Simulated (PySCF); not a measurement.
**One shape, several levels: C4H9O (SMILES C[CH]CCO)**

We compute a comparison of 5 runs (UHF/cc-pVDZ, UB3LYP/6-31G*, UM06-2X/6-31+G*, UPBE0/6-31+G*, UMP2/def2-SVP) of C4H9O. The job is set up through a Python script.

Program for the calculation: PySCF 2.14.0.

## Step 1: Starting point

C4H9O: 14 atoms, total charge 0, spin state doublet. As SMILES, `C[CH]CCO`. Geometry: relaxed at GFN2-xTB. This is one conformer, not always the lowest.

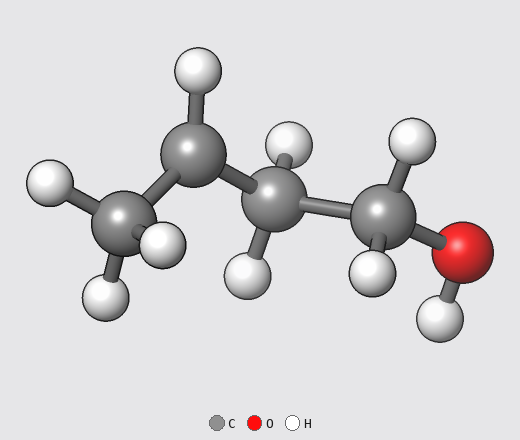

The structure, seen from a chosen angle (carbon grey, oxygen red, hydrogen white).

## Step 2: Energy and forces at UHF/cc-pVDZ (run 1)

run.py

```python
# C[CH]CCO
from pyscf import gto, scf

mol = gto.M(
    atom='''
C     -1.604510     0.884250     0.829660
C     -0.135560     0.738580     0.907960
C      0.672880     0.381200    -0.273090
C      0.810390    -1.155390    -0.445950
O      1.653040    -1.505290    -1.513150
H     -1.907790     1.276420    -0.141050
H     -1.972930     1.547040     1.612830
H     -2.113890    -0.080430     0.965460
H      0.319660     0.658050     1.880730
H      0.216040     0.783260    -1.183130
H      1.686130     0.782870    -0.183870
H     -0.188870    -1.594170    -0.576350
H      1.267590    -1.586950     0.446530
H      1.297830    -1.129440    -2.326590
''',
    spin=1,
    max_memory=1860,
    basis='cc-pvdz',
    verbose=3,
    charge=0,
)

mf = scf.UHF(mol)
mf.conv_tol = 1e-10
mf.kernel()
if not mf.converged:
    mf = mf.newton().run(mf.mo_coeff, mf.mo_occ)

e_final = mf.e_tot
print('E = %.10f Eh' % e_final)
grad = mf.nuc_grad_method().kernel()
mf.analyze()
```

On the command line:

```
OMP_NUM_THREADS=1 python run.py
```

What it wrote:

```text
converged SCF energy = -231.53801279923  <S^2> = 0.76368527  2S+1 = 2.0136388
[... 11 lines left out ...]
MO #1   energy= -20.54961906333    | -20.5491976859428  occ= 1 | 1
MO #2   energy= -11.2767213182519  | -11.2738528806659  occ= 1 | 1
MO #3   energy= -11.229556938027   | -11.227908727197   occ= 1 | 1
[... 1 line left out ...]
MO #115 energy= 4.1055018000973    | 4.1058771691569    occ= 0 | 0
[... 26 lines left out ...]
Dipole moment(X, Y, Z, Debye): -1.45199,  0.85652, -0.11073
```

It took 19 s on 1 thread of Arm Neoverse V1, shared host; peak memory 0.29 GiB.

## Step 3: Energy and gradient at UB3LYP/6-31G(d) (spherical functions) (run 2)

input.xyz

```xyz
14

C     -1.604510     0.884250     0.829660
C     -0.135560     0.738580     0.907960
C      0.672880     0.381200    -0.273090
C      0.810390    -1.155390    -0.445950
O      1.653040    -1.505290    -1.513150
H     -1.907790     1.276420    -0.141050
H     -1.972930     1.547040     1.612830
H     -2.113890    -0.080430     0.965460
H      0.319660     0.658050     1.880730
H      0.216040     0.783260    -1.183130
H      1.686130     0.782870    -0.183870
H     -0.188870    -1.594170    -0.576350
H      1.267590    -1.586950     0.446530
H      1.297830    -1.129440    -2.326590
```

input.py

```python
from pyscf import gto, dft

system = gto.Mole()
system.atom = 'input.xyz'
system.basis = '6-31g*'
system.verbose = 3
system.spin = 1
system.max_memory = 1860
system.build()

mf = dft.UKS(system)
mf.xc = 'b3lyp'
mf.conv_tol = 1e-10
mf.grids.level = 5
mf.kernel()
if not mf.converged:
    mf = mf.newton().run(mf.mo_coeff, mf.mo_occ)

etot = mf.e_tot
print('E(%s) = %.9f' % ('B3LYP', etot))
grad = mf.nuc_grad_method().kernel()
mf.analyze()
```

On the command line:

```
OMP_NUM_THREADS=1 python input.py
```

What it wrote:

```text
converged SCF energy = -232.989924957366  <S^2> = 0.75390853  2S+1 = 2.0039047
[... 11 lines left out ...]
MO #1   energy= -19.1319901148053  | -19.1315956882088  occ= 1 | 1
MO #2   energy= -10.220410531568   | -10.2187850680224  occ= 1 | 1
MO #3   energy= -10.1780397425865  | -10.1740228739644  occ= 1 | 1
[... 1 line left out ...]
MO #88  energy= 2.88249643180908   | 2.88512977895593   occ= 0 | 0
[... 26 lines left out ...]
Dipole moment(X, Y, Z, Debye): -1.36134,  0.77528, -0.23438
```

Wall time 79 s (1 thread of Arm Neoverse V1, shared host); peak memory 0.91 GiB.

Runs 3 to 4 aren't shown in full; the table further down has their settings and results.

## Step 4: Energy and gradient at UMP2/def2-SVP (run 5)

input.py

```python
from pyscf import gto, scf, mp

mol = gto.M(
    atom='''
C   -1.604510   0.884250   0.829660
C   -0.135560   0.738580   0.907960
C    0.672880   0.381200  -0.273090
C    0.810390  -1.155390  -0.445950
O    1.653040  -1.505290  -1.513150
H   -1.907790   1.276420  -0.141050
H   -1.972930   1.547040   1.612830
H   -2.113890  -0.080430   0.965460
H    0.319660   0.658050   1.880730
H    0.216040   0.783260  -1.183130
H    1.686130   0.782870  -0.183870
H   -0.188870  -1.594170  -0.576350
H    1.267590  -1.586950   0.446530
H    1.297830  -1.129440  -2.326590
''',
    spin=1,
    basis='def2-svp',
    max_memory=1860,
    verbose=4,
    charge=0,
)

mf = scf.UHF(mol)
mf.conv_tol = 1e-10
mf.kernel()
if not mf.converged:
    mf = mf.newton().run(mf.mo_coeff, mf.mo_occ)

pt = mp.MP2(mf, frozen=5).run()
e_final = pt.e_tot
print('Final energy', e_final)
grad = pt.nuc_grad_method().kernel()
mf.analyze()
```

On the command line:

```
OMP_NUM_THREADS=1 python input.py
```

What it wrote:

```text
PySCF version 2.14.0

[... 125 lines left out ...]
Total Energy =                        -231.351067075849130
[... 2 lines left out ...]
Two-electron Energy =                  256.706189674497750
[... 5 lines left out ...]
MO #1   energy= -20.5433845256952  | -20.5429943657183  occ= 1 | 1
[... 3 lines left out ...]
MO #115 energy= 4.18081295501776   | 4.18120358706815   occ= 0 | 0
[... 148 lines left out ...]
Dipole moment(X, Y, Z, Debye): -1.55243,  0.89225, -0.09763
```

Wall time 40 s (1 thread of Arm Neoverse V1, shared host); peak memory 0.96 GiB.

## Step 5: All runs side by side

```
run                                  level  integration grid  frozen core orbitals  energy (Eh)  dipole moment (D) of the reference  HOMO energy (eV)  LUMO energy (eV)  wall time
  1                            UHF/cc-pVDZ                 –                     –  -231.538013                                1.69             -8.86              4.02       19 s
  2    UB3LYP/6-31G* (spherical functions)                 5                     –  -232.989925                                1.58             -4.87             -0.91       79 s
  3  UM06-2X/6-31+G* (spherical functions)                 5                     –  -232.880234                                1.86             -6.51             -0.29    3.9 min
  4    UPBE0/6-31+G* (spherical functions)                 5                     –  -232.725087                                1.83             -5.46             -0.98    1.8 min
  5                          UMP2/def2-SVP                 –                     5  -232.081843                                1.79             -8.98              3.96       40 s
```

## Step 6: What came out

```
                                                         quantity          value
                                              run 5: total energy  -232.08184 Eh
                      run 5: dipole moment (Hartree–Fock density)         1.79 D
run 5: HOMO energy (Hartree–Fock orbitals) (highest over α and β)       -8.98 eV
 run 5: LUMO energy (Hartree–Fock orbitals) (lowest over α and β)        3.96 eV
               run 5: correlation energy (5 core orbitals frozen)     -730.8 mEh
                         run 5: ⟨S²⟩ of the reference determinant          0.763
                                  run 5: largest force on an atom     0.915 eV/Å
```

**Reading.** Over runs 1, 2, 3, 4 the dipole moment (its size) runs from 1.58 D (UB3LYP/6-31G*) to 1.86 D (UM06-2X/6-31+G*). The two ends differ in method and basis. Totals of different functionals can't be ranked against each other. All runs together took 7.9 min, the longest 3.9 min.
